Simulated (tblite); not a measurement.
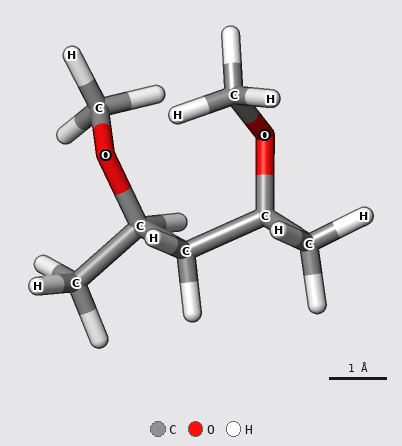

Figure 1. The structure as given in the input (stick view, seen at a tilt). Bond lengths as drawn: C–C 1.52 to 1.55 Å, C–H 1.07 to 1.10 Å and C–O 1.42 to 1.44 Å.

## Geometry relaxation of C₇H₁₆O₂ (part 1 of 2)

C₇H₁₆O₂, computed with GFN2-xTB geometry optimisation, gas phase (tblite 0.8.0).

### Input
```
{"job": {"xc": "GFN2-xTB", "basis": "xTB", "kind": "relax"}, "charge": 0, "multiplicity": 1}
C      2.381400     1.180800     0.782700
O      1.430100     0.868000    -0.245100
C      1.168200    -0.542800    -0.310900
C      2.102200    -1.139600    -1.358700
C     -0.304000    -0.729800    -0.743300
C     -1.304000    -0.618700     0.417900
C     -2.736400    -0.838700    -0.050400
O     -1.160200     0.578100     1.201500
C     -1.529800     1.780600     0.552300
H      3.320700     0.672100     0.618000
H      1.969000     0.915900     1.764800
H      2.543500     2.259600     0.763200
H      1.315200    -1.026400     0.665200
H      1.928100    -2.221000    -1.471700
H      3.145000    -0.996800    -1.055300
H      1.977500    -0.658900    -2.311700
H     -0.427500    -1.717300    -1.198600
H     -0.552200     0.006200    -1.521300
H     -1.066000    -1.429300     1.124000
H     -2.855300    -1.844600    -0.458000
H     -3.029100    -0.114000    -0.813900
H     -3.437100    -0.719400     0.789200
H     -2.612500     1.839800     0.427700
H     -1.036300     1.901900    -0.409800
H     -1.241400     2.618500     1.204000
```

The first line tells a small driver script what to run in tblite; the rest is the geometry in Å.

Machine: 1 CPU thread, shared host.

Launched with:
```bash
OMP_NUM_THREADS=1 python <driver script> task.json out
```

### What the program printed
```
step      E/eV     max force
  0    -850.80200    1.244
  1    -850.85871    0.336
  2    -850.86845    0.267
  3    -850.88052    0.293
  4    -850.88637    0.255
  5    -850.88998    0.142
  6    -850.89176    0.097
  7    -850.89282    0.081
  8    -850.89358    0.086
  9    -850.89429    0.068
 10    -850.89494    0.062
 11    -850.89558    0.073
 12    -850.89625    0.076
 13    -850.89700    0.062
 14    -850.89775    0.057
 15    -850.89834    0.045
 16    -850.89875    0.046
 17    -850.89906    0.041
 18    -850.89932    0.035
 19    -850.89932    0.035
 20    -850.89945    0.026
 21    -850.89973    0.030
 22    -850.89986    0.039
 23    -850.90021    0.041
 24    -850.90053    0.040
 25    -850.90087    0.045
 26    -850.90114    0.043
 27    -850.90141    0.039
 28    -850.90170    0.038
 29    -850.90197    0.032
 30    -850.90224    0.035
 31    -850.90256    0.039
 32    -850.90302    0.060
 33    -850.90365    0.069
 34    -850.90438    0.057
 35    -850.90510    0.049
 36    -850.90582    0.052
 37    -850.90657    0.066
 38    -850.90729    0.060
 39    -850.90787    0.050
 40    -850.90828    0.039
 41    -850.90858    0.042
 42    -850.90882    0.035
 43    -850.90903    0.030
 44    -850.90923    0.028
 45    -850.90948    0.034
 46    -850.90974    0.038
 47    -850.90995    0.028
 48    -850.91010    0.023
 49    -850.91022    0.021
 50    -850.91033    0.025
 51    -850.91043    0.022
 52    -850.91052    0.020
 53    -850.91060    0.021
 54    -850.91070    0.024
 55    -850.91081    0.023
 56    -850.91095    0.024
 57    -850.91110    0.027
 58    -850.91126    0.030
 59    -850.91142    0.036
 60    -850.91157    0.026
 61    -850.91170    0.031
 62    -850.91181    0.026
 63    -850.91190    0.017
 64    -850.91198    0.016
 65    -850.91203    0.022
 66    -850.91212    0.026
 67    -850.91220    0.021
 68    -850.91226    0.017
 69    -850.91230    0.014
 70    -850.91234    0.012
 71    -850.91238    0.016
 72    -850.91243    0.017
 73    -850.91249    0.016
 74    -850.91254    0.015
 75    -850.91261    0.016
 76    -850.91269    0.021
 77    -850.91278    0.020
 78    -850.91288    0.021
 79    -850.91296    0.023
 80    -850.91306    0.022
 81    -850.91318    0.029
 82    -850.91332    0.032
 83    -850.91344    0.024
 84    -850.91353    0.021
 85    -850.91358    0.018
 86    -850.91362    0.016
 87    -850.91366    0.015
 88    -850.91371    0.016
 89    -850.91376    0.018
 90    -850.91384    0.023
 91    -850.91395    0.022
 92    -850.91406    0.027
 93    -850.91417    0.021
 94    -850.91424    0.024
 95    -850.91430    0.023
 96    -850.91436    0.017
 97    -850.91442    0.018
 98    -850.91447    0.016
 99    -850.91452    0.018
100    -850.91457    0.017
101    -850.91463    0.015
102    -850.91469    0.018
103    -850.91476    0.016
104    -850.91482    0.017
105    -850.91488    0.020
106    -850.91497    0.020
107    -850.91507    0.021
108    -850.91516    0.021
109    -850.91525    0.023
110    -850.91534    0.023
111    -850.91544    0.022
112    -850.91557    0.024
113    -850.91571    0.029
114    -850.91586    0.029
115    -850.91599    0.028
116    -850.91610    0.021
117    -850.91617    0.017
118    -850.91622    0.020
119    -850.91626    0.020
120    -850.91629    0.014
121    -850.91633    0.013
122    -850.91636    0.013
123    -850.91639    0.011
124    -850.91642    0.012
125    -850.91645    0.013
126    -850.91648    0.013
127    -850.91651    0.012
128    -850.91655    0.014
129    -850.91660    0.013
130    -850.91664    0.013
131    -850.91668    0.013
132    -850.91672    0.013
133    -850.91676    0.012
134    -850.91680    0.013
135    -850.91683    0.015
136    -850.91687    0.017
137    -850.91691    0.017
138    -850.91697    0.018
139    -850.91705    0.021
140    -850.91713    0.018
141    -850.91720    0.016
142    -850.91727    0.016
143    -850.91735    0.017
144    -850.91745    0.019
145    -850.91757    0.018
146    -850.91770    0.021
147    -850.91779    0.022
148    -850.91787    0.023
149    -850.91795    0.030
150    -850.91803    0.024
151    -850.91811    0.017
152    -850.91816    0.014
153    -850.91820    0.012
154    -850.91823    0.009
155    -850.91826    0.009
156    -850.91829    0.010
157    -850.91831    0.010
158    -850.91833    0.009
159    -850.91834    0.007
160    -850.91836    0.011
161    -850.91837    0.012
162    -850.91839    0.010
163    -850.91841    0.008
164    -850.91842    0.007
165    -850.91842    0.006
166    -850.91843    0.005
167    -850.91843    0.005
168    -850.91843    0.004
```

### Trajectory as extended XYZ (Å, eV, eV/Å), 12 frames, from step=0 to step=168
```
25
Properties=species:S:1:pos:R:3:forces:R:3 step=0 energy=-850.80200
C     2.3814    1.1808    0.7827   -0.9690   0.2530  -0.3740
O     1.4301    0.8680   -0.2451    0.5630  -0.3650   1.0470
C     1.1682   -0.5428   -0.3109   -0.4630   0.5590  -0.6570
C     2.1022   -1.1396   -1.3587    0.4610  -0.8230   0.3630
C    -0.3040   -0.7298   -0.7433   -0.0400   0.1690  -0.2360
C    -1.3040   -0.6187    0.4179    0.1680   0.2340   0.4510
C    -2.7364   -0.8387   -0.0504   -0.5750   0.1060  -0.0320
O    -1.1602    0.5781    1.2015    0.0110  -0.2780  -0.4410
C    -1.5298    1.7806    0.5523   -0.0110   0.1040   0.3710
H     3.3207    0.6721    0.6180    0.3150  -0.1930  -0.0370
H     1.9690    0.9159    1.7648    0.0720  -0.0540  -0.0790
H     2.5435    2.2596    0.7632   -0.0650  -0.0830  -0.1530
H     1.3152   -1.0264    0.6652    0.0420   0.1630  -0.0490
H     1.9281   -2.2210   -1.4717    0.0550   0.3950   0.0450
H     3.1450   -0.9968   -1.0553   -0.1810  -0.0600  -0.0240
H     1.9775   -0.6589   -2.3117   -0.2020   0.1980  -0.2960
H    -0.4275   -1.7173   -1.1986    0.0510   0.0520   0.1340
H    -0.5522    0.0062   -1.5213    0.1980  -0.0760   0.2140
H    -1.0660   -1.4293    1.1240    0.0430   0.2260   0.1330
H    -2.8553   -1.8446   -0.4580    0.0610   0.1720   0.0590
H    -3.0291   -0.1140   -0.8139    0.1290  -0.1440   0.0070
H    -3.4371   -0.7194    0.7892    0.3000  -0.0960  -0.1970
H    -2.6125    1.8398    0.4277   -0.1600  -0.0350  -0.1180
H    -1.0363    1.9019   -0.4098    0.0940  -0.0180  -0.0510
H    -1.2414    2.6185    1.2040    0.1040  -0.4070  -0.0810
25
Properties=species:S:1:pos:R:3:forces:R:3 step=15 energy=-850.89834
C     2.3481    1.1827    0.7849   -0.0360  -0.0080  -0.0180
O     1.4011    0.8535   -0.1967    0.0410   0.0050  -0.0060
C     1.1502   -0.5369   -0.3310    0.0040   0.0320   0.0150
C     2.1028   -1.1565   -1.3589   -0.0080   0.0060   0.0060
C    -0.3116   -0.7183   -0.7536    0.0070   0.0050  -0.0280
C    -1.2948   -0.6101    0.4250    0.0050   0.0220   0.0010
C    -2.7301   -0.8393   -0.0583   -0.0020   0.0040   0.0060
O    -1.1521    0.5739    1.1850   -0.0130  -0.0060   0.0050
C    -1.5241    1.7794    0.5587    0.0100   0.0030   0.0050
H     3.3090    0.6811    0.6120   -0.0170   0.0410   0.0050
H     1.9844    0.9192    1.7862    0.0040  -0.0090  -0.0170
H     2.4903    2.2610    0.7270   -0.0020  -0.0230  -0.0050
H     1.2983   -1.0270    0.6433    0.0120  -0.0080   0.0140
H     1.9138   -2.2229   -1.4503    0.0410   0.0120   0.0020
H     3.1364   -1.0045   -1.0547   -0.0160  -0.0330  -0.0050
H     1.9594   -0.6819   -2.3266   -0.0230  -0.0090   0.0080
H    -0.4356   -1.7044   -1.2004   -0.0080  -0.0280  -0.0040
H    -0.5424    0.0284   -1.5134   -0.0010   0.0270   0.0010
H    -1.0371   -1.3906    1.1539   -0.0250  -0.0080  -0.0080
H    -2.8276   -1.8462   -0.4556   -0.0080   0.0160   0.0200
H    -2.9932   -0.1309   -0.8408    0.0050  -0.0280  -0.0010
H    -3.4202   -0.7182    0.7739   -0.0090  -0.0150  -0.0190
H    -2.6082    1.8449    0.4093    0.0070  -0.0110   0.0050
H    -1.0141    1.9181   -0.3972    0.0310   0.0080   0.0100
H    -1.2137    2.5695    1.2400    0.0020   0.0050   0.0070
25
Properties=species:S:1:pos:R:3:forces:R:3 step=30 energy=-850.90224
C     2.3418    1.1901    0.7762   -0.0150   0.0120  -0.0040
O     1.4152    0.8532   -0.2202   -0.0050   0.0070   0.0170
C     1.1516   -0.5373   -0.3325    0.0080   0.0130   0.0070
C     2.1006   -1.1669   -1.3561    0.0010  -0.0040  -0.0170
C    -0.3123   -0.7145   -0.7540    0.0020   0.0060   0.0040
C    -1.2993   -0.6105    0.4235   -0.0090   0.0050   0.0070
C    -2.7349   -0.8395   -0.0620   -0.0130  -0.0170  -0.0110
O    -1.1538    0.5664    1.1934   -0.0080   0.0000   0.0060
C    -1.5087    1.7788    0.5705    0.0160   0.0070   0.0010
H     3.3170    0.7140    0.6128   -0.0190   0.0010  -0.0050
H     1.9693    0.9086    1.7689    0.0100   0.0010   0.0000
H     2.4641    2.2706    0.7307   -0.0110   0.0130  -0.0010
H     1.3008   -1.0131    0.6483   -0.0040  -0.0200   0.0090
H     1.9257   -2.2354   -1.4418   -0.0090  -0.0110   0.0240
H     3.1351   -1.0056   -1.0619   -0.0040  -0.0060   0.0060
H     1.9435   -0.7001   -2.3248    0.0010  -0.0070  -0.0290
H    -0.4396   -1.6991   -1.2048   -0.0020   0.0100  -0.0140
H    -0.5375    0.0418   -1.5067   -0.0160  -0.0150  -0.0040
H    -1.0522   -1.3978    1.1486    0.0170  -0.0050  -0.0080
H    -2.8315   -1.8524   -0.4413   -0.0010  -0.0290  -0.0070
H    -3.0003   -0.1500   -0.8597    0.0290   0.0200   0.0040
H    -3.4319   -0.7111    0.7630    0.0150   0.0190   0.0030
H    -2.5888    1.8448    0.3951    0.0190   0.0000  -0.0070
H    -0.9712    1.9262   -0.3688    0.0100   0.0030  -0.0080
H    -1.2135    2.5631    1.2652   -0.0120  -0.0030   0.0260
25
Properties=species:S:1:pos:R:3:forces:R:3 step=45 energy=-850.90948
C     2.3091    1.2261    0.7585    0.0000   0.0090  -0.0100
O     1.4129    0.8635   -0.2561    0.0030  -0.0310   0.0130
C     1.1482   -0.5284   -0.3457   -0.0240  -0.0140   0.0040
C     2.0902   -1.1958   -1.3536   -0.0100   0.0050   0.0160
C    -0.3175   -0.7054   -0.7631   -0.0190  -0.0010  -0.0010
C    -1.3013   -0.6257    0.4185   -0.0030   0.0000   0.0000
C    -2.7375   -0.8425   -0.0753    0.0160   0.0010   0.0020
O    -1.1603    0.5328    1.2168    0.0030  -0.0090  -0.0090
C    -1.4553    1.7687    0.6075    0.0100   0.0010   0.0040
H     3.3094    0.8068    0.5942    0.0050  -0.0100  -0.0060
H     1.9461    0.9046    1.7423   -0.0110   0.0010  -0.0130
H     2.3707    2.3121    0.7370    0.0120   0.0290  -0.0020
H     1.2928   -0.9878    0.6443    0.0060   0.0030  -0.0080
H     1.9221   -2.2697   -1.3703    0.0090   0.0160  -0.0040
H     3.1270   -1.0101   -1.0814   -0.0110   0.0030  -0.0050
H     1.9150   -0.7900   -2.3474    0.0060  -0.0020   0.0260
H    -0.4450   -1.6820   -1.2310   -0.0010   0.0060  -0.0050
H    -0.5533    0.0620   -1.5015    0.0070  -0.0100  -0.0050
H    -1.0503   -1.4260    1.1277   -0.0140  -0.0170  -0.0100
H    -2.8558   -1.8676   -0.4170    0.0030   0.0190   0.0040
H    -2.9707   -0.1753   -0.9025   -0.0040  -0.0020   0.0290
H    -3.4380   -0.6619    0.7376    0.0170  -0.0030  -0.0240
H    -2.5104    1.8444    0.3218    0.0120  -0.0150   0.0010
H    -0.8214    1.9510   -0.2635    0.0030   0.0080  -0.0010
H    -1.2378    2.5204    1.3643   -0.0140   0.0140   0.0040
25
Properties=species:S:1:pos:R:3:forces:R:3 step=61 energy=-850.91170
C     2.3016    1.2379    0.7392   -0.0100  -0.0020  -0.0060
O     1.4034    0.8603   -0.2679   -0.0110   0.0000  -0.0060
C     1.1408   -0.5332   -0.3435    0.0090   0.0000  -0.0030
C     2.0917   -1.2000   -1.3410    0.0050  -0.0010   0.0040
C    -0.3221   -0.7143   -0.7681    0.0160   0.0120   0.0030
C    -1.3030   -0.6358    0.4149    0.0030  -0.0080  -0.0190
C    -2.7412   -0.8315   -0.0772   -0.0030   0.0000   0.0020
O    -1.1469    0.5162    1.2200   -0.0040  -0.0270   0.0010
C    -1.4372    1.7588    0.6205    0.0000  -0.0200   0.0190
H     3.3007    0.8132    0.5810    0.0010  -0.0010  -0.0020
H     1.9362    0.9314    1.7266    0.0010   0.0050   0.0060
H     2.3646    2.3239    0.7004    0.0130   0.0060   0.0000
H     1.2827   -0.9821    0.6514   -0.0010   0.0010  -0.0040
H     1.9380   -2.2755   -1.3525   -0.0020  -0.0020   0.0010
H     3.1244   -0.9986   -1.0659    0.0060  -0.0060  -0.0060
H     1.9154   -0.8009   -2.3367    0.0070  -0.0050   0.0010
H    -0.4461   -1.6891   -1.2423   -0.0040   0.0270   0.0150
H    -0.5549    0.0585   -1.5017   -0.0040  -0.0170  -0.0090
H    -1.0610   -1.4470    1.1151   -0.0060   0.0090  -0.0010
H    -2.8709   -1.8489   -0.4355    0.0040   0.0040  -0.0010
H    -2.9730   -0.1480   -0.8906   -0.0040  -0.0020   0.0030
H    -3.4349   -0.6574    0.7417   -0.0160  -0.0050   0.0000
H    -2.4787    1.8181    0.2891   -0.0100   0.0070  -0.0040
H    -0.7687    1.9705   -0.2174    0.0070  -0.0040   0.0000
H    -1.2720    2.4977    1.4022    0.0010   0.0280   0.0050
```

The GFN2-xTB geometry optimisation behind this (25 atoms in its input) took 1.2 s of wall time on one thread of Intel Xeon Platinum 8488C. The machine was shared with other jobs.
